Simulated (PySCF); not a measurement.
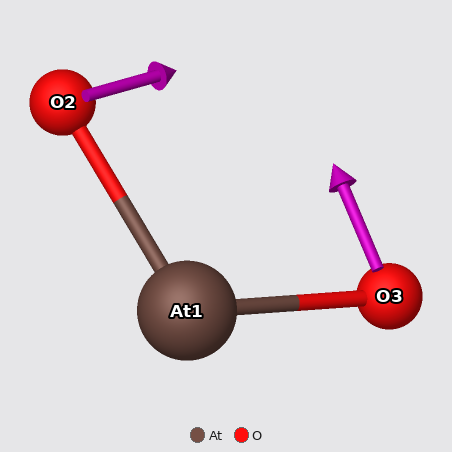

The arrows show one normal mode. The species has charge −1 and is a spin singlet. Harmonic vibrations computed with RKS-based PBE0, At def2-TZVPD with ECP60, O def2-TZVPD; scalar-relativistic core potentials; density fitting (PySCF 2.14.0) at a stationary point of the same level.

What kind of motion is it?

Mostly O–At–O bending.

Estimate its harmonic wavenumber.

220 cm⁻¹, symmetry a1 in C2v, infrared intensity 18 km/mol; it is mode 1 of 3 counted from the lowest.

Run time: the PySCF run behind this (3 atoms in its input) took 2.2 min (wall time) on 2 threads (processor not recorded).
